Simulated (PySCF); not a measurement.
Core-level calculation of GeBH$_{3}$F$_{2}$

System: GeBH$_{3}$F$_{2}$.
Method: delta-SCF UKS SCAN, pcX-1 on the ionised atom, pcseg-1 elsewhere, spin-free X2C (PySCF 2.14.0).

Figures and captions count atoms from 1; the log counts them from 0 in places.

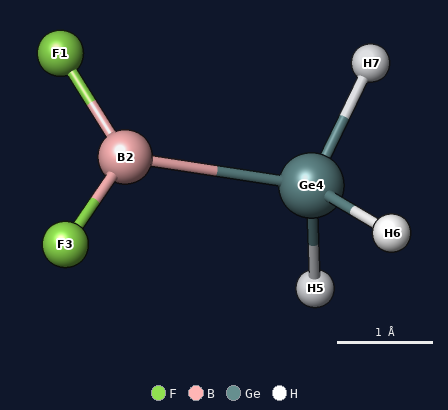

**Figure 1.** The structure (ball-and-stick view, seen at a tilt; atoms are numbered from 1 in the order of the input). Sticks mark near contacts. Bond lengths as drawn: B–F 1.32 Å, B–Ge 2.07 Å and Ge–H 1.54 Å.

**The input**
```
{"job": {"kind": "xps", "basis": "pcX-1"}, "charge": 0, "multiplicity": 1}
F      1.554546     1.040329    -0.179130
B      0.914075    -0.111355    -0.170808
F      1.646119    -1.194703    -0.335320
Ge    -1.138382    -0.260401     0.094528
H     -1.435576    -0.862374     1.480922
H     -1.733956    -1.206292    -0.963625
H     -1.823719     1.111367    -0.006695
```

The first line tells a small driver script what to run in PySCF; the rest is the geometry in Å.

Launched with:
```bash
OMP_NUM_THREADS=1 python <driver script> task.json out
```

**The program's output**
```
ground state, core basis on atom 0 (F), 94 functions
  cycle   1  E = -2320.41650899  |g| = 6.48e-01
  cycle   2  E = -2320.27252033  |g| = 1.18e+00
  cycle   3  E = -2320.47649155  |g| = 4.10e-02
  cycle   4  E = -2320.47668168  |g| = 3.22e-02
  cycle   5  E = -2320.47682694  |g| = 7.42e-03
  cycle   6  E = -2320.47683672  |g| = 1.62e-03
  cycle   7  E = -2320.47683531  |g| = 4.60e-04
  E(ground) = -2320.60158561 Eh
hole in F 1s of atom 0
  cycle   1  E = -2294.09895447  |g| = 2.57e+00
  cycle   2  E = -2293.97265066  |g| = 2.11e+00
  cycle   3  E = -2294.88414552  |g| = 4.61e-01
  cycle   4  E = -2294.89296871  |g| = 4.60e-01
  cycle   5  E = -2294.96538978  |g| = 5.29e-02
  cycle   6  E = -2294.96666677  |g| = 2.17e-02
  cycle   7  E = -2294.96701682  |g| = 3.49e-03
  cycle   8  E = -2294.96702207  |g| = 1.52e-03
  cycle   9  E = -2294.96702679  |g| = 5.34e-04
  cycle  10  E = -2294.96702684  |g| = 3.06e-04
  E(ion) = -2295.09882104 Eh   <S^2> = 0.7563   hole on atom = 1.000   binding energy = 693.966 eV
ground state, core basis on atom 1 (B), 94 functions
  cycle   1  E = -2320.47986703  |g| = 3.65e-02
  cycle   2  E = -2320.47953562  |g| = 5.55e-02
  cycle   3  E = -2320.48002218  |g| = 7.40e-03
  cycle   4  E = -2320.48002917  |g| = 3.59e-03
  cycle   5  E = -2320.48003157  |g| = 6.73e-04
  cycle   6  E = -2320.48002980  |g| = 1.27e-04
  E(ground) = -2320.60294444 Eh
hole in B 1s of atom 1
  cycle   1  E = -2312.75349296  |g| = 1.16e+00
  cycle   2  E = -2310.85114820  |g| = 1.88e+00
  cycle   3  E = -2312.98837179  |g| = 4.33e-01
  cycle   4  E = -2313.12659369  |g| = 1.43e-01
  cycle   5  E = -2313.13089516  |g| = 1.25e-01
  cycle   6  E = -2313.13629863  |g| = 2.86e-02
  cycle   7  E = -2313.13641263  |g| = 2.33e-02
  cycle   8  E = -2313.13659709  |g| = 4.60e-03
  cycle   9  E = -2313.13660903  |g| = 1.07e-03
  cycle  10  E = -2313.13660786  |g| = 4.17e-04
  E(ion) = -2313.26229258 Eh   <S^2> = 0.7735   hole on atom = 1.000   binding energy = 199.749 eV
```

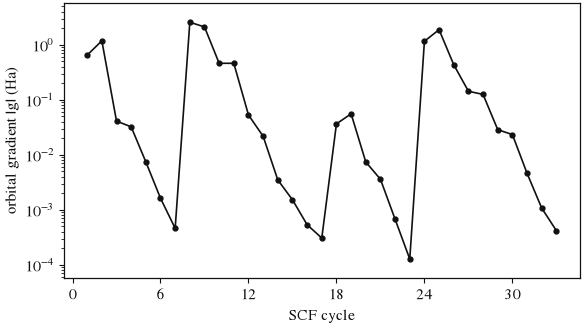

**Figure 2.** Convergence of the self-consistent field: orbital gradient |g| against the SCF cycle. All cycles printed in the log are drawn one after another.

**Key numbers**

```csv
quantity,value
outcome,converged
hardware,"1 CPU thread, shared host"
wall time,5.2 s
peak memory,0.43 GiB
```

Hardware used: one thread of Arm Neoverse V1. The machine was shared with other jobs.
